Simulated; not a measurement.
# A Zn vacancy in wurtzite ZnO, 95 atoms, charge −2, part 2 of 2

PAW.

## 4. Elastic band between the two sites

in.yaml reads:

```yaml
crystal:
  lattice:
    - [9.689772, 0.000000, 0.000000]
    - [0.000000, 11.188785, 0.000000]
    - [0.000000, 0.000000, 10.429038]
  atoms:
    - { symbol: Zn, position: [0.168488, 0.085238, 0.252083] }
    - { symbol: Zn, position: [0.166660, 0.083969, 0.749383] }
    - { symbol: Zn, position: [0.000460, 0.335010, 0.252434] }
    - { symbol: Zn, position: [0.000486, 0.333972, 0.747750] }
    # ... 2 atom lines left out here ...
    - { symbol: Zn, position: [0.338244, 0.335322, 0.251279] }
    - { symbol: Zn, position: [0.334952, 0.333453, 0.743689] }
    # ... 6 atom lines left out here ...
    - { symbol: Zn, position: [0.662800, 0.335294, 0.251301] }
    - { symbol: Zn, position: [0.665959, 0.333365, 0.743608] }
    # ... 1 atom line left out here ...
    - { symbol: Zn, position: [0.500344, 0.582555, 0.743703] }
    # ... 39 atom lines left out here ...
    - { symbol: O, position: [0.500484, 0.416693, 0.178409] }
    - { symbol: O, position: [0.500510, 0.416811, 0.714591] }
    # ... 18 atom lines left out here ...
    - { symbol: O, position: [0.320268, 0.325408, 0.431253] }
    # ... 7 atom lines left out here ...
    - { symbol: O, position: [0.680277, 0.325381, 0.431315] }
    # ... 1 atom line left out here ...
    - { symbol: O, position: [0.500185, 0.599884, 0.430880] }
    # ... 7 atom lines left out here ...
  symmetry: { detect: false }
kpoints:
  mp_grid: { grid: [1, 1, 1], shift: [0.25, 0.25, 0.25] }
hamiltonian:
  xc: pbesol
total_charge: -2
scf:
  occupations: { method: fermi_dirac, width: 0.01 }
neb:
  images: 5
  f_tol: 0.06
  max_iterations: 90
  relax_end_points: true
  final_atoms:
    - { symbol: Zn, position: [0.168488, 0.085238, 0.252083] }
    - { symbol: Zn, position: [0.166660, 0.083969, 0.749383] }
    - { symbol: Zn, position: [0.000460, 0.335010, 0.252434] }
    - { symbol: Zn, position: [0.000486, 0.333972, 0.747750] }
    # ... 2 atom lines left out here ...
    - { symbol: Zn, position: [0.500000, 0.416670, 0.499270] }
    - { symbol: Zn, position: [0.334952, 0.333453, 0.743689] }
    # ... 6 atom lines left out here ...
    - { symbol: Zn, position: [0.662800, 0.335294, 0.251301] }
    - { symbol: Zn, position: [0.665959, 0.333365, 0.743608] }
    # ... 1 atom line left out here ...
    - { symbol: Zn, position: [0.500344, 0.582555, 0.743703] }
    # ... 39 atom lines left out here ...
    - { symbol: O, position: [0.500484, 0.416693, 0.178409] }
    - { symbol: O, position: [0.500510, 0.416811, 0.714591] }
    # ... 18 atom lines left out here ...
    - { symbol: O, position: [0.320268, 0.325408, 0.431253] }
    # ... 7 atom lines left out here ...
    - { symbol: O, position: [0.680277, 0.325381, 0.431315] }
    # ... 1 atom line left out here ...
    - { symbol: O, position: [0.500185, 0.599884, 0.430880] }
    # ... 7 atom lines left out here ...
```

The run is started by

```sh
> dft run in.yaml --threads 8 --pin off --max-ram 118750MiB --runs-dir r --events-out ev --progress --plain --backend cuda --devices 0, --max-vram 170GiB
```

Only the run's report was kept, not its log:

```tsv
item	value
plane waves	22135
k points	1
bands	522
electrons	854
SCF iterations of the last step	7
free energy (eV)	-181120.7911
E at zero smearing (eV)	-181120.7911
Fermi energy (eV)	7.874
largest force (eV/Å)	0.018 on atom 7
```

Run time: 38 s. Hardware: 1 × NVIDIA GB200 with 8 threads of Arm Neoverse-V2, shared host; peak host memory 2.8 GiB.

Images of the final band:

```tsv
image	path (Å)	energy (eV)	Zn7: x	y	z (Å)
0	0.00	0.000	3.278	3.752	2.620
1	0.54	0.139	3.472	3.860	2.829
2	1.08	0.648	3.779	4.047	3.140
3	1.62	0.938	4.112	4.236	3.471
4	2.36	0.603	4.518	4.480	3.982
5	3.10	0.328	4.691	4.582	4.607
6	3.83	0.002	4.835	4.659	5.146
```

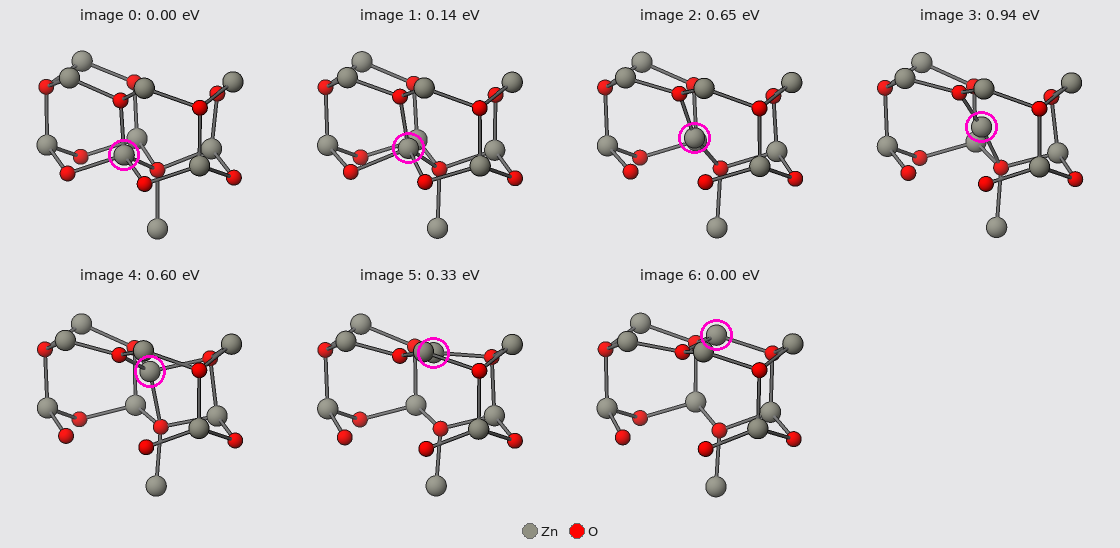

The atoms about the path in each image; Zn7 is ringed.

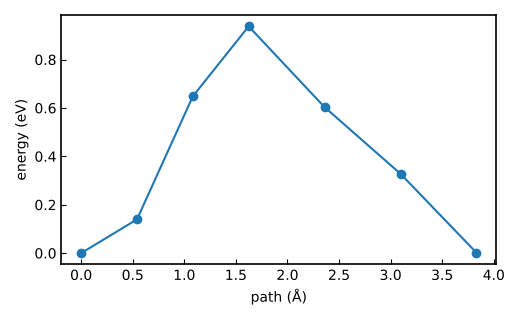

Energy along the path.

At the highest image the nearest atoms to Zn7 are O78 at 1.79 Å, O58 at 1.86 Å, O86 at 2.54 Å, O88 at 2.58 Å, Zn17 at 2.75 Å.

The barrier read from these images is 0.94 eV, at the single k point (¼, ¼, ¼) in a cell of 95 atoms.

## 5. HSE06 on the same atoms

in.yaml reads:

```yaml
crystal:
  lattice:
    - [9.689772, 0.000000, 0.000000]
    - [0.000000, 11.188785, 0.000000]
    - [0.000000, 0.000000, 10.429038]
  atoms:
    - { symbol: Zn, position: [0.174578, 0.090180, 0.251522] }
    - { symbol: Zn, position: [0.165590, 0.083116, 0.752918] }
    - { symbol: Zn, position: [0.015715, 0.336533, 0.252129] }
    - { symbol: Zn, position: [0.998002, 0.333000, 0.749734] }
    - { symbol: Zn, position: [0.501973, 0.085063, 0.250307] }
    - { symbol: Zn, position: [0.499293, 0.083437, 0.750197] }
    - { symbol: Zn, position: [0.424382, 0.378616, 0.332856] }
    - { symbol: Zn, position: [0.333741, 0.333484, 0.741223] }
    - { symbol: Zn, position: [0.170434, 0.583355, 0.249734] }
    - { symbol: Zn, position: [0.166184, 0.582294, 0.749679] }
    - { symbol: Zn, position: [0.002535, 0.835014, 0.251028] }
    - { symbol: Zn, position: [0.999218, 0.831868, 0.751512] }
    - { symbol: Zn, position: [0.837955, 0.084840, 0.252996] }
    - { symbol: Zn, position: [0.832956, 0.083184, 0.748985] }
    - { symbol: Zn, position: [0.685459, 0.330518, 0.241021] }
    - { symbol: Zn, position: [0.662861, 0.333166, 0.749026] }
    - { symbol: Zn, position: [0.506204, 0.597359, 0.240257] }
    - { symbol: Zn, position: [0.497875, 0.580347, 0.748282] }
    - { symbol: Zn, position: [0.333934, 0.836990, 0.251870] }
    - { symbol: Zn, position: [0.332528, 0.833129, 0.749067] }
    - { symbol: Zn, position: [0.837903, 0.583091, 0.250071] }
    - { symbol: Zn, position: [0.830705, 0.580936, 0.745516] }
    - { symbol: Zn, position: [0.670895, 0.835627, 0.252107] }
    - { symbol: Zn, position: [0.665689, 0.831723, 0.748160] }
    - { symbol: Zn, position: [0.997459, 0.167383, 0.499320] }
    - { symbol: Zn, position: [0.001798, 0.168324, 0.002330] }
    - { symbol: Zn, position: [0.331281, 0.161262, 0.500738] }
    - { symbol: Zn, position: [0.334887, 0.170630, 0.007772] }
    - { symbol: Zn, position: [0.157825, 0.417480, 0.500495] }
    - { symbol: Zn, position: [0.172164, 0.415237, 0.007375] }
    - { symbol: Zn, position: [0.994803, 0.664707, 0.499847] }
    - { symbol: Zn, position: [0.001694, 0.665650, 0.000794] }
    - { symbol: Zn, position: [0.661430, 0.170964, 0.498173] }
    - { symbol: Zn, position: [0.667848, 0.165586, 0.997678] }
    - { symbol: Zn, position: [0.497539, 0.414997, 0.995630] }
    - { symbol: Zn, position: [0.334668, 0.660420, 0.497905] }
    - { symbol: Zn, position: [0.332424, 0.667977, 0.997465] }
    - { symbol: Zn, position: [0.163939, 0.914465, 0.501082] }
    - { symbol: Zn, position: [0.167645, 0.918632, 0.002543] }
    - { symbol: Zn, position: [0.815573, 0.412042, 0.495742] }
    - { symbol: Zn, position: [0.837471, 0.417244, 0.997359] }
    - { symbol: Zn, position: [0.654947, 0.656383, 0.496221] }
    - { symbol: Zn, position: [0.669247, 0.667457, 0.995750] }
    - { symbol: Zn, position: [0.499093, 0.912846, 0.499594] }
    - { symbol: Zn, position: [0.500490, 0.917808, 0.001140] }
    - { symbol: Zn, position: [0.830211, 0.915123, 0.500939] }
    - { symbol: Zn, position: [0.834452, 0.917298, 0.000533] }
    - { symbol: O, position: [0.002860, 0.168484, 0.191453] }
    - { symbol: O, position: [0.999646, 0.165805, 0.689512] }
    - { symbol: O, position: [0.339792, 0.163219, 0.191237] }
    - { symbol: O, position: [0.331557, 0.162534, 0.691188] }
    - { symbol: O, position: [0.172783, 0.422178, 0.191280] }
    - { symbol: O, position: [0.162196, 0.417125, 0.690720] }
    - { symbol: O, position: [0.002549, 0.669741, 0.189571] }
    - { symbol: O, position: [0.998292, 0.666218, 0.689478] }
    - { symbol: O, position: [0.671607, 0.162753, 0.186139] }
    - { symbol: O, position: [0.666710, 0.165237, 0.688738] }
    - { symbol: O, position: [0.519178, 0.425625, 0.186504] }
    - { symbol: O, position: [0.499952, 0.416480, 0.710197] }
    - { symbol: O, position: [0.332736, 0.672663, 0.185811] }
    - { symbol: O, position: [0.331951, 0.667309, 0.688522] }
    - { symbol: O, position: [0.167265, 0.919563, 0.191290] }
    - { symbol: O, position: [0.164707, 0.915977, 0.690866] }
    - { symbol: O, position: [0.846513, 0.419164, 0.185510] }
    - { symbol: O, position: [0.831257, 0.414551, 0.686545] }
    - { symbol: O, position: [0.677555, 0.672159, 0.184279] }
    - { symbol: O, position: [0.664568, 0.666193, 0.686789] }
    - { symbol: O, position: [0.503631, 0.915318, 0.190178] }
    - { symbol: O, position: [0.499594, 0.915925, 0.689420] }
    - { symbol: O, position: [0.836528, 0.918760, 0.189700] }
    - { symbol: O, position: [0.833157, 0.915629, 0.690508] }
    - { symbol: O, position: [0.161660, 0.079765, 0.440973] }
    - { symbol: O, position: [0.167679, 0.084212, 0.941472] }
    - { symbol: O, position: [0.990806, 0.333405, 0.440588] }
    - { symbol: O, position: [0.003547, 0.333418, 0.938641] }
    - { symbol: O, position: [0.498919, 0.078811, 0.440550] }
    - { symbol: O, position: [0.500532, 0.083339, 0.938984] }
    - { symbol: O, position: [0.317143, 0.325953, 0.460284] }
    - { symbol: O, position: [0.332335, 0.331965, 0.936491] }
    - { symbol: O, position: [0.161884, 0.584425, 0.440033] }
    - { symbol: O, position: [0.167113, 0.583134, 0.938502] }
    - { symbol: O, position: [0.996816, 0.831826, 0.440428] }
    - { symbol: O, position: [0.001335, 0.833417, 0.940768] }
    - { symbol: O, position: [0.830461, 0.081354, 0.441755] }
    - { symbol: O, position: [0.836476, 0.083208, 0.938551] }
    - { symbol: O, position: [0.660061, 0.327598, 0.424800] }
    - { symbol: O, position: [0.670351, 0.332781, 0.942683] }
    - { symbol: O, position: [0.492604, 0.584302, 0.424516] }
    - { symbol: O, position: [0.500698, 0.585955, 0.942181] }
    - { symbol: O, position: [0.330323, 0.831911, 0.441044] }
    - { symbol: O, position: [0.333500, 0.835595, 0.938570] }
    - { symbol: O, position: [0.829046, 0.581237, 0.439125] }
    - { symbol: O, position: [0.835497, 0.584037, 0.935435] }
    - { symbol: O, position: [0.665877, 0.829028, 0.440815] }
    - { symbol: O, position: [0.667767, 0.835269, 0.937788] }
  symmetry: { detect: false }
kpoints:
  mp_grid: { grid: [1, 1, 1], shift: [0.25, 0.25, 0.25] }
hamiltonian:
  xc: hse06
total_charge: -2
scf:
  occupations: { method: fermi_dirac, width: 0.01 }
output:
  forces: true
  eigenvalues: true
  populations: true
  charged_corrections: { epsilon: 8.3 }
  eigenstates: { kpoints: [[0.25, 0.25, 0.25]], e_range: [-6.0, 6.0], localisation: true }
```

The run is started by

```sh
> dft run in.yaml --threads 8 --pin off --max-ram 118750MiB --runs-dir r --events-out ev --progress --plain --backend cuda --devices 0, --max-vram 170GiB
```

From the report of the run (the log itself wasn't saved):

```tsv
item	value
plane waves	22135
k points	1
bands	522
electrons	854
SCF iterations	21
outer exchange loops	3
free energy (eV)	-183222.0607
E at zero smearing (eV)	-183222.0607
Fermi energy (eV)	7.628
largest force (eV/Å)	0.106 on atom 7
monopole term (eV)	0.940
```

Wall time 36 s (1 × NVIDIA GB200 with 8 threads of Arm Neoverse-V2, shared host); peak host memory 4.7 GiB.

At the single k point (¼, ¼, ¼) the filled levels end at 5.952 eV and the empty ones begin at 9.304 eV, a spacing of 3.35 eV. This point lies off Γ, so the spacing can exceed the gap by much.

The states next to the gap (eigenstates.tsv), from the top filled level:

```tsv
level (eV)	spin	filling	atoms sharing it	main element	its share	largest atom
-0.43	both	2.00	58.6	O	0.74	–
-0.37	both	2.00	28.8	O	0.76	O50 (0.11)
-0.30	both	2.00	26.7	O	0.77	O78 (0.10)
-0.25	both	2.00	26.5	O	0.78	O52 (0.12)
-0.19	both	2.00	17.7	O	0.78	O78 (0.17)
-0.08	both	2.00	36.1	O	0.77	–
0.00	both	2.00	4.5	O	0.83	O59 (0.46)
3.35	both	0.00	93.4	O	0.52	–
```

## 6. Results

What follows sums up all 2 parts.

```
                   level         time  top filled to lowest empty (eV)
      PBEsol, relaxation  6.1 s (GPU)                             1.50
                   HSE06   36 s (GPU)                             3.14
HSE06, at the band's top   36 s (GPU)                             3.35
```

| quantity | value |
| --- | --- |
| relaxation | 6 recorded steps, 1.60 eV gained |
| largest shift | 0.26 Å (O59) |
| barrier forwards, backwards | 0.94, 0.94 eV |
| jump | Zn by 3.10 Å |
| band iterations | 10 |
| top less start by HSE06 | 1.04 eV |

**In words.** Relaxation gains 1.60 eV, with shifts up to 0.26 Å (O59). Part of this undoes the random shake of the start. The PBEsol barrier is 0.94 eV forwards and 0.94 eV back, about 36 times kT at 300 K, without charge corrections. The cell's size and k points aren't converged for it. The top is a first-order saddle. On the same two geometries HSE06 gives 1.04 eV. At the same k points, PBEsol gives a spacing 1.64 eV smaller than the 3.14 eV of HSE06. In a defect cell this spacing can involve defect levels, so it need not be the gap.
